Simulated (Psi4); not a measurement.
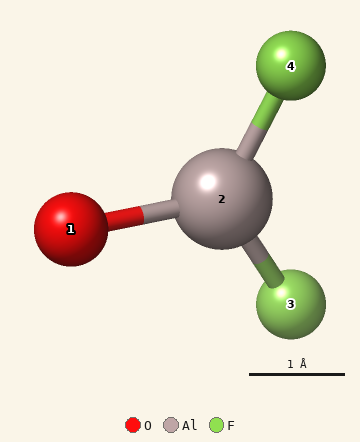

Figure 1. The structure (ball-and-stick view, seen at a tilt; atoms are numbered from 1 in the order of the input). Sticks mark near contacts.

## Single-point calculation, with input and output: AlOF2

System: AlOF2, multiplicity 2, SMILES [O][Al]([F])[F].
Method: MP2/cc-pVTZ, UHF (Psi4 1.11).

The geometry comes from this level: PBE0-D4/def2-TZVP.

## Input (input.inp)
```
memory 1600 mb

molecule geom {
  0 2
  O      1.29049397    -1.72135153     2.38105492
  Al    -0.00113384     0.00812582    -0.06122713
  F     -2.79150343    -0.75891401    -1.11966273
  F      1.60702310     2.35818923    -1.23833753
  units au
  symmetry c1
}

set globals {
  reference       uhf
  puream          true
  scf_type        df
  num_frozen_docc 8
  d_convergence   1e-10
  e_convergence   1e-10
  maxiter         100
}

E, wfn = energy("mp2/cc-pVTZ", return_wfn=True)
```

Run as:
```bash
psi4 -i input.inp -o input.out -n 1
```

## Output
```
Psi4 1.11 release

   => Loading Basis Set <=

    Name: CC-PVTZ
    Role: ORBITAL
    Keyword: BASIS

         ---------------------------------------------------------
                                   SCF
                              UHF Reference
                        1 Threads,   1525 MiB Core
         ---------------------------------------------------------

  ==> Geometry <==

    Molecular point group: c1
    Full point group: C1

    Geometry (in Bohr), charge = 0, multiplicity = 2:

       Center              X                  Y                   Z               Mass
    ------------   -----------------  -----------------  -----------------  -----------------
         O            1.313865719394    -1.759265920386     2.484366453571    15.994914619570
         AL           0.022237909394    -0.029788570386     0.042084403571    26.981538530000
         F           -2.768131680606    -0.796828400386    -1.016351196429    18.998403162730
         F            1.630394849394     2.320274839614    -1.135025996429    18.998403162730

  Running in c1 symmetry.

  Rotational constants: A =      0.23679  B =      0.21795  C =      0.11349 [cm^-1]
  Rotational constants: A =   7098.80571  B =   6533.88491  C =   3402.32026 [MHz]
  Nuclear repulsion =  149.228779362490968

  Charge       = 0
  Multiplicity = 2
  Electrons    = 39
  Nalpha       = 20
  Nbeta        = 19

  ==> Algorithm <==

  SCF Algorithm Type is DF.
  DIIS enabled.
  MOM disabled.
  Fractional occupation disabled.
  Guess Type is SAD.
  Energy threshold   = 1.00e-10
  Density threshold  = 1.00e-10
  Integral threshold = 1.00e-12

  ==> Primary Basis <==

  Basis Set: CC-PVTZ
    Blend: CC-PVTZ
    Number of shells: 42
    Number of basis functions: 124
    Number of Cartesian functions: 144
    Spherical Harmonics?: true
    Max angular momentum: 3

   => Loading Basis Set <=

    Name: (CC-PVTZ AUX)
    Role: JKFIT
    Keyword: DF_BASIS_SCF

  ==> Integral Setup <==

  DFHelper Memory: AOs need 0.044 GiB; user supplied 1.118 GiB.
  SCF_SUBTYPE=INCORE selected. In-core MEM_DF algorithm will be used.
  Using in-core AOs.

  ==> MemDFJK: Density-Fitted J/K Matrices <==

    J tasked:                   Yes
    K tasked:                   Yes
    wK tasked:                   No
    Memory [MiB]:              1144
    Algorithm:                 Core
    Schwarz Cutoff:           1E-12
    Mask sparsity (%):       4.0062
    Fitting Condition:        1E-10

   => Auxiliary Basis Set <=

  Basis Set: (CC-PVTZ AUX)
    Blend: CC-PVTZ-JKFIT
    Number of shells: 112
    Number of basis functions: 358
    Number of Cartesian functions: 433
    Spherical Harmonics?: true
    Max angular momentum: 4

  Minimum eigenvalue in the overlap matrix is 3.3924790579E-03.
  Reciprocal condition number of the overlap matrix is 8.6089696471E-04.
    Using symmetric orthogonalization.

  ==> Pre-Iterations <==

  SCF Guess: Superposition of Atomic Densities via on-the-fly atomic UHF (no occupation information).

   -------------------------
    Irrep   Nso     Nmo
   -------------------------
     A        124     124
   -------------------------
    Total     124     124
   -------------------------

  ==> Iterations <==

                           Total Energy        Delta E     RMS |[F,P]|

   @DF-UHF iter SAD:  -514.16275308737113   -5.14163e+02   0.00000e+00
   @DF-UHF iter   1:  -515.82330732541266   -1.66055e+00   4.52982e-03 ADIIS/DIIS
   @DF-UHF iter   2:  -515.89007832327275   -6.67710e-02   3.14429e-03 ADIIS/DIIS
   @DF-UHF iter   3:  -515.92815024030085   -3.80719e-02   2.29061e-04 ADIIS/DIIS
   @DF-UHF iter   4:  -515.92876119380912   -6.10954e-04   1.00679e-04 ADIIS/DIIS
   @DF-UHF iter   5:  -515.92887484059122   -1.13647e-04   4.89274e-05 DIIS
   @DF-UHF iter   6:  -515.92892354001037   -4.86994e-05   2.20385e-05 DIIS
   @DF-UHF iter   7:  -515.92893841011630   -1.48701e-05   8.46917e-06 DIIS
   @DF-UHF iter   8:  -515.92894075888546   -2.34877e-06   2.89178e-06 DIIS
   @DF-UHF iter   9:  -515.92894103172216   -2.72837e-07   4.18636e-07 DIIS
   @DF-UHF iter  10:  -515.92894103517585   -3.45369e-09   1.17492e-07 DIIS
   @DF-UHF iter  11:  -515.92894103541107   -2.35218e-10   3.66120e-08 DIIS
   @DF-UHF iter  12:  -515.92894103543711   -2.60343e-11   9.56589e-09 DIIS
   @DF-UHF iter  13:  -515.92894103543904   -1.93268e-12   3.92631e-09 DIIS
   @DF-UHF iter  14:  -515.92894103543972   -6.82121e-13   1.84607e-09 DIIS
   @DF-UHF iter  15:  -515.92894103543904    6.82121e-13   6.32453e-10 DIIS
   @DF-UHF iter  16:  -515.92894103543938   -3.41061e-13   2.32445e-10 DIIS
   @DF-UHF iter  17:  -515.92894103543949   -1.13687e-13   1.46151e-10 DIIS
   @DF-UHF iter  18:  -515.92894103543961   -1.13687e-13   1.15145e-10 DIIS
   @DF-UHF iter  19:  -515.92894103543961    0.00000e+00   9.79893e-11 DIIS
  Energy and wave function converged.

  ==> Post-Iterations <==

   @Spin Contamination Metric:   7.158138116E-03
   @S^2 Expected:                7.500000000E-01
   @S^2 Observed:                7.571581381E-01
   @S   Expected:                5.000000000E-01
   @S   Observed:                5.000000000E-01

    Orbital Energies [Eh]
    ---------------------

    Alpha Occupied:

       1A    -58.543749     2A    -26.286951     3A    -26.286947
       4A    -20.628860     5A     -4.957530     6A     -3.274840
       7A     -3.274064     8A     -3.272485     9A     -1.578410
      10A     -1.570098    11A     -1.355734    12A     -0.726256
      13A     -0.693828    14A     -0.669388    15A     -0.662224
      16A     -0.661900    17A     -0.650043    18A     -0.636710
      19A     -0.604394    20A     -0.565248

    Alpha Virtual:

      21A      0.055752    22A      0.087128    23A      0.158154
      24A      0.159108    25A      0.274096    26A      0.301827
      27A      0.318483    28A      0.321112    29A      0.376479
      30A      0.392479    31A      0.397413    32A      0.502569
      33A      0.507015    34A      0.743756    35A      0.812036
      36A      0.821906    37A      0.823196    38A      0.827073
      39A      0.841088    40A      0.922255    41A      0.923032
      42A      0.975777    43A      0.992264    44A      1.002286
      45A      1.009427    46A      1.022713    47A      1.127448
      48A      1.167814    49A      1.182583    50A      1.246840
      51A      1.261328    52A      1.263830    53A      1.332139
      54A      1.344062    55A      1.527272    56A      1.693896
      57A      1.775553    58A      1.816715    59A      1.952368
      60A      2.129126    61A      2.177955    62A      2.306787
      63A      2.311818    64A      2.349665    65A      2.391958
      66A      2.434259    67A      2.445344    68A      2.561703
      69A      2.607980    70A      2.674794    71A      2.684913
      72A      2.733499    73A      2.879727    74A      3.040807
      75A      3.212083    76A      3.238920    77A      4.167857
      78A      4.219579    79A      4.633458    80A      5.191570
      81A      5.224280    82A      5.265272    83A      5.309296
      84A      5.416636    85A      5.466725    86A      5.502037
      87A      5.518009    88A      5.540732    89A      5.589148
      90A      5.592039    91A      5.630180    92A      5.632473
      93A      6.698935    94A      6.732896    95A      6.991463
      96A      7.021559    97A      7.091090    98A      7.379971
      99A      7.382500   100A      7.382842   101A      7.394718
     102A      7.395908   103A      7.396444   104A      7.397433
     105A      7.400198   106A      7.403337   107A      7.404798
     108A      7.414769   109A      7.419735   110A      7.433360
     111A      7.455065   112A      8.897792   113A      8.931719
     114A      8.937411   115A      8.957740   116A      9.091804
     117A      9.141483   118A      9.171413   119A      9.215215
     120A      9.225155   121A      9.299858   122A      9.408600
     123A     11.847150   124A     11.866251

    Beta Occupied:

       1A    -58.544157     2A    -26.286810     3A    -26.286806
       4A    -20.591069     5A     -4.958243     6A     -3.275433
       7A     -3.274025     8A     -3.273507     9A     -1.577962
      10A     -1.569699    11A     -1.191088    12A     -0.724556
      13A     -0.688188    14A     -0.666369    15A     -0.662103
      16A     -0.650080    17A     -0.644362    18A     -0.562192
      19A     -0.516540

    Beta Virtual:

      20A      0.046424    21A      0.058440    22A      0.088864
      23A      0.162614    24A      0.199657    25A      0.276847
      26A      0.300189    27A      0.319931    28A      0.323583
      29A      0.379706    30A      0.395222    31A      0.445122
      32A      0.510009    33A      0.513467    34A      0.750922
      35A      0.811226    36A      0.827130    37A      0.827972
      38A      0.833120    39A      0.917508    40A      0.928752
      41A      0.937925    42A      0.982713    43A      0.992761
      44A      1.001775    45A      1.010969    46A      1.026870
      47A      1.127493    48A      1.168174    49A      1.208843
      50A      1.259911    51A      1.264520    52A      1.290698
      53A      1.345958    54A      1.351453    55A      1.552752
      56A      1.736072    57A      1.817713    58A      1.849161
      59A      1.987696    60A      2.136012    61A      2.222645
      62A      2.307154    63A      2.314012    64A      2.358252
      65A      2.403423    66A      2.435186    67A      2.454663
      68A      2.566842    69A      2.613296    70A      2.677626
      71A      2.685256    72A      2.734291    73A      2.887937
      74A      3.051616    75A      3.212639    76A      3.239213
      77A      4.194161    78A      4.353588    79A      4.659009
      80A      5.191604    81A      5.224372    82A      5.266825
      83A      5.309913    84A      5.436122    85A      5.480764
      86A      5.562359    87A      5.566568    88A      5.582303
      89A      5.596538    90A      5.629305    91A      5.646126
      92A      5.674369    93A      6.790483    94A      6.824306
      95A      7.009091    96A      7.102013    97A      7.120582
      98A      7.380047    99A      7.382631   100A      7.382944
     101A      7.394888   102A      7.396128   103A      7.396626
     104A      7.397663   105A      7.400284   106A      7.403492
     107A      7.405502   108A      7.414951   109A      7.420265
     110A      7.434843   111A      7.456241   112A      8.898139
     113A      8.937809   114A      8.939663   115A      8.957945
     116A      9.095664   117A      9.141599   118A      9.171446
     119A      9.215896   120A      9.225365   121A      9.331538
     122A      9.409202   123A     11.847377   124A     11.866427

    Final Occupation by Irrep:
              A
    DOCC [    19 ]
    SOCC [     1 ]
    NA   [    20 ]
    NB   [    19 ]

  @DF-UHF Final Energy:  -515.92894103543961

   => Energetics <=

    Nuclear Repulsion Energy =            149.2287793624909682
    One-Electron Energy =               -1017.4725917410066813
    Two-Electron Energy =                 352.3148713430761063
    Total Energy =                       -515.9289410354396068

  UHF NO Occupations:
  HONO-2 :   18  A 1.9988945
  HONO-1 :   19  A 1.9981416
  HONO-0 :   20  A 1.0000000
  LUNO+0 :   21  A 0.0018584
  LUNO+1 :   22  A 0.0011055
  LUNO+2 :   23  A 0.0006031
  LUNO+3 :   24  A 0.0000125

Computation Completed

Properties will be evaluated at   0.000000,   0.000000,   0.000000 [a0]

Properties computed using the SCF density matrix

 Multipole Moments:

 ------------------------------------------------------------------------------------
     Multipole            Electronic (a.u.)      Nuclear  (a.u.)        Total (a.u.)
 ------------------------------------------------------------------------------------

 L = 1.  Multiply by 2.5417464519 to convert [e a0] to [Debye]
 Dipole X            :         -0.5879544            0.5603871           -0.0275673
 Dipole Y            :          0.7872530           -0.7503608            0.0368922
 Dipole Z            :         -1.1116800            1.0596341           -0.0520458
 Magnitude           :                                                    0.0694965

 ------------------------------------------------------------------------------------

	total time  =          5 seconds =       0.08 minutes

  //>>>>>>>>>>>>>>>>>>>>>>>>>>>>>>>>>>>//
  //               DFMP2               //
  //<<<<<<<<<<<<<<<<<<<<<<<<<<<<<<<<<<<//

   => Loading Basis Set <=

    Name: (CC-PVTZ AUX)
    Role: RIFIT
    Keyword: DF_BASIS_MP2

	 --------------------------------------------------------
	                          DF-MP2
	      2nd-Order Density-Fitted Moller-Plesset Theory
	              UMP2 Wavefunction,   1 Threads

	 --------------------------------------------------------

	 --------------------------------------------------------
	                 NBF =   124, NAUX =   365
	 --------------------------------------------------------
	   CLASS    FOCC     OCC    AOCC    AVIR     VIR    FVIR
	   ALPHA       8      20      12     104     104       0
	    BETA       8      19      11     105     105       0
	 --------------------------------------------------------

	-----------------------------------------------------------
	 ==================> DF-MP2 Energies <====================
	-----------------------------------------------------------
	 Reference Energy          =    -515.9289410354396068 [Eh]
	 Singles Energy            =      -0.0000000000000000 [Eh]
	 Same-Spin Energy          =      -0.1975502026066766 [Eh]
	 Opposite-Spin Energy      =      -0.5620935161482454 [Eh]
	 Correlation Energy        =      -0.7596437187549221 [Eh]
	 Total Energy              =    -516.6885847541944941 [Eh]
	-----------------------------------------------------------
	 ================> DF-SCS-MP2 Energies <==================
	-----------------------------------------------------------
	 SCS Same-Spin Scale       =       0.3333333333333333 [-]
	 SCS Opposite-Spin Scale   =       1.2000000000000000 [-]
	 SCS Same-Spin Energy      =      -0.0658500675355589 [Eh]
	 SCS Opposite-Spin Energy  =      -0.6745122193778945 [Eh]
	 SCS Correlation Energy    =      -0.7403622869134534 [Eh]
	 SCS Total Energy          =    -516.6693033223530165 [Eh]
	-----------------------------------------------------------

	total time  =          0 seconds =       0.00 minutes

    Psi4 run time: 0:00:05.93
```

## Results in brief

| quantity | value |
| --- | --- |
| outcome | converged |
| total energy | −516.688585 hartree |
| SCF energy | −515.928941 hartree |
| MP2 energy | −516.688585 hartree |
| correlation energy | −0.759644 hartree |
| basis functions | 124 |
| ⟨S²⟩ | 0.757 |
| hardware | 1 thread of Intel Xeon @ 2.70GHz, 189 GiB of memory available, shared host |
| wall time | 7.5 s (CPU time 4.7 s; the host was busy) |
| peak memory | 0.33 GiB |
